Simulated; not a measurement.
## Single-point calculation of BeS

System: BeS (4 atoms in the cell).
Method: DFT PBE, scalar-relativistic, plane waves, PAW, no spin polarisation.

The structure was made by swapping elements on the sites of another compound; it need not be a known phase. It belongs to a series of runs on one base structure; here: the structure that the rattled NaTl (B32) type (Fd-3m, No. 227) fell into. Figures and captions count atoms from 1; the log counts them from 0 in places.

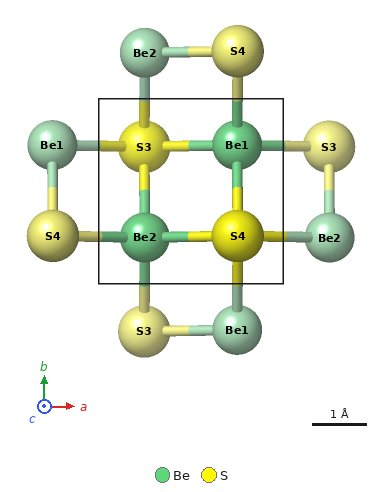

Figure 1. The input geometry (ball-and-stick view of the cell of the calculation, along the c axis; neighbours outside the cell are drawn fainter; atoms are numbered from 1 in the order of the input).

Input file
```yaml
crystal:
  lattice:
    - [3.481380842, 0.0, 0.0]
    - [0.0001320037, 3.4818457746, 0.0]
    - [-0.0518264509, -0.1601137065, 6.4767686351]
  atoms:
    - { symbol: Be, position: [0.7499988173, 0.7500103838, 0.5000544003] }
    - { symbol: Be, position: [0.2500011827, 0.2499896162, 0.4999455997] }
    - { symbol: S, position: [0.2472030256, 0.7413598318, 0.3118428807] }
    - { symbol: S, position: [0.7527969744, 0.2586401682, 0.6881571193] }
basis:
  ecutwfc: 420
kpoints:
  mp_grid: { grid: [6, 6, 4] }
hamiltonian:
  xc: pbe
scf:
  occupations: { method: gaussian, width: 0.1 }
  lower_state_search: "off"
output:
  forces: true
  stress: true
  eigenvalues: true
```

Run as:
```bash
dft run input.yaml --threads 1 --pin off --max-ram 2560MiB --backend cpu --events-out ev --progress --plain --runs-dir out
```

What the program printed
```
Engine: dft, aarch64-unknown-linux-gnu
Pseudopotentials: kind: paw
Pseudopotential: Be, paw, valence charge 2, recommended cutoff 420 eV (normal), Be.paw
Pseudopotential: S, paw, valence charge 6, recommended cutoff 420 eV (normal), S.paw
Functional definition: PBE
  parameter kappa = 0.804
  parameter beta = 0.06672455060314922
  exchange = pbe_x(kappa = kappa, mu = beta*pi^2/3)
  correlation = pbe_c(beta = beta)
Crystal: 4 atoms, lattice volume = 78.509 Å³
Basis set: ecut = 420 eV, 1521 PW (Γ), exchange–correlation on 48×48×90 points (8 copies of the dense FFT grid, shifted against one another)
Bands: 12, of which v1, the nominal top of the filled ones, is band 8 counted from 1 (7 counted from 0)
Symmetry: 2 space group operations
Space group: P-1 (ITA 2), of the structure as read, at distance tolerance 4.3e-5 Å
k-points: 76 of 144
Non-local potential: Be, projectors of the file, l = 0: 2, l = 1: 2, l = 2: 1
Non-local potential: S, projectors of the file, l = 0: 2, l = 1: 2, l = 2: 2
PAW form: soft (Blöchl's): semilocal exchange-correlation on the pseudo side does not see the compensation charge
PAW one-centre angular grid: Be, 110 points (default); XC on 64 Gauss nodes
PAW one-centre angular grid: S, 110 points (default); XC on 64 Gauss nodes
Initial density: superposition of atomic densities (neutral atoms: chi_scale 0, normalization atom), corrected by the library's trained network
Initial wavefunctions: pseudopotential atomic-orbital guess
Functional: x = pbe(κ = 0.804, μ = 0.2195149727645171), c = pbe(β = 0.06672455060314922)
SCF iter   1: F=—  HF=-1993.352136 eV  |F-HF|=—  |Δ(HF+E_count)|=         —  Δρ=1.58e-3  dr2=6.16e-3  ethr=1.77e-3  ⟨swp⟩=7.4  Hψ=7194  notcnv=0
preconditioner: auto → none  [insulator: Δε(μ)=3.705 eV  Ē_g=10.949 eV  σ=0.100 eV  W_gap=1.00  n_scr=16 (ndim 8)  ℏωp=16.8 eV  f_vac=0.164  D(μ)=0.00/eV (n_scr^D=0)  ε∞_Penn≈3.3]
SCF iter   2: F=—  HF=-1993.351012 eV  |F-HF|=—  |Δ(HF+E_count)|=   1.12e-3  Δρ=1.21e-3  dr2=3.37e-3  ethr=3.85e-5  ⟨swp⟩=2.1  Hψ=1851  notcnv=0
SCF iter   3: F=—  HF=-1993.350165 eV  |F-HF|=—  |Δ(HF+E_count)|=   8.47e-4  Δρ=4.55e-4  dr2=1.05e-4  ethr=2.10e-5  ⟨swp⟩=2.0  Hψ=1281  notcnv=0
SCF iter   4: F=—  HF=-1993.350381 eV  |F-HF|=—  |Δ(HF+E_count)|=   2.16e-4  Δρ=1.10e-4  dr2=2.94e-5  ethr=6.54e-7  ⟨swp⟩=2.6  Hψ=1505  notcnv=0
SCF iter   5: F=—  HF=-1993.350603 eV  |F-HF|=—  |Δ(HF+E_count)|=   2.22e-4  Δρ=2.35e-5  dr2=9.54e-7  ethr=1.84e-7  ⟨swp⟩=2.0  Hψ=1284  notcnv=0
SCF iter   6: F=-1993.350603 eV  HF=-1993.350603 eV  |F-HF|=5.25e-8  |Δ(HF+E_count)|=   3.15e-8  Δρ=4.38e-6  dr2=6.26e-8  ethr=6.25e-10  ⟨swp⟩=4.9  Hψ=5149  notcnv=0
SCF 1 converged in 6 iterations: F = -1993.350603 eV  dr2 = 6.26e-8
  greatest PAW one-centre occupation: 0.859 electrons in one spin orbital (limit 2), on the S atom at site 3 (counted from 0), in its partial waves of l = 0
SCF converged after 6 iterations
Free energy (F): -1993.350603 eV
Harris-Foulkes:  -1993.350603 eV  (|F-HF|=5.25e-8)
Internal energy: -1993.350603 eV  (E = F + TS)
E sigma→0 (E₀):  -1993.350603 eV
Fermi energy:    3.661348 eV
--- Per-component energies (eV) ---
  E_band       = -48.169638
  E_kinetic    = 254.600509
  E_local      = -520.219709  (includes V_loc(G=0)·N_el)
  E_nonlocal   = 65.894158
  E_hartree    = 190.377991
  E_xc         = -233.802422
  E_vxc        = -216.463342  (∫ρ·V_xc dr)
  E_paw        = -1319.728108  (= ΣΔE_a)
  E_vpaw       = -12.734258  (= ΣTr[D̂ρ^β])
  E_aug_tail   = 0.000003  (compensation charges beyond the density's cutoff)
  E_ewald      = -430.473024
  E_smearing   = -0.000000  (= −TS)
  E_closure    = -0.000000  (closes the sum)
  Σ components = -1993.350603   (vs F -1993.350603, Δ=0.00e0)
--- Forces (eV/Å), atoms counted from 1 ---
  atom   1  Be    -0.00001138    -0.00002079    -0.00178325
  atom   2  Be     0.00001138     0.00002079     0.00178325
  atom   3  S     -0.00004457    -0.00019221     0.00014069
  atom   4  S      0.00004457     0.00019221    -0.00014069
  max |Σ_I F_I| component: 0.00e0 eV/Å
--- Stress (GPa, compression-positive) ---
        0.003844      -0.000986       0.003304
       -0.000986      -0.003221       0.010155
        0.003304       0.010155       0.017816
  P = ⅓ Tr σ = 0.0061 GPa (0.061 kbar)
--- Band table (eV; the first three rows and the last of 76) ---
  k-point 0: bands = ["-11.4111", "-9.7381", "-1.5833", "-0.9983", "-0.9957", "1.2672", "1.8067", "1.8098", "5.5319", "6.7646", "7.1837", "7.2150"]
  k-point 1: bands = ["-11.4016", "-9.7580", "-1.4303", "-0.9942", "-0.9914", "1.0088", "1.7932", "1.7958", "5.5150", "6.7824", "7.1607", "7.7248"]
  k-point 2: bands = ["-11.3920", "-9.7780", "-1.2462", "-0.9901", "-0.9871", "0.7275", "1.7798", "1.7819", "5.5151", "6.8025", "7.1354", "8.4632"]
  k-point 75: bands = ["-9.5852", "-9.5849", "-2.7593", "-2.7589", "-0.9562", "-0.9562", "-0.5687", "-0.5672", "6.8401", "6.8431", "8.9690", "8.9758"]
```

Summary

```tsv
quantity	value
outcome	converged
space group (tolerance 0.01 Å)	P-1 (2)
electrons treated	16
free energy	−1993.3506 eV
Fermi energy	3.661 eV
gap on the k-point mesh	3.71 eV
pressure	0.01 GPa
largest force (length of the vector)	0.002 eV/Å
hardware	1 thread of Arm Neoverse V2, 24 GiB of memory available, shared host
wall time	3.7 s
peak memory	0.34 GiB
```
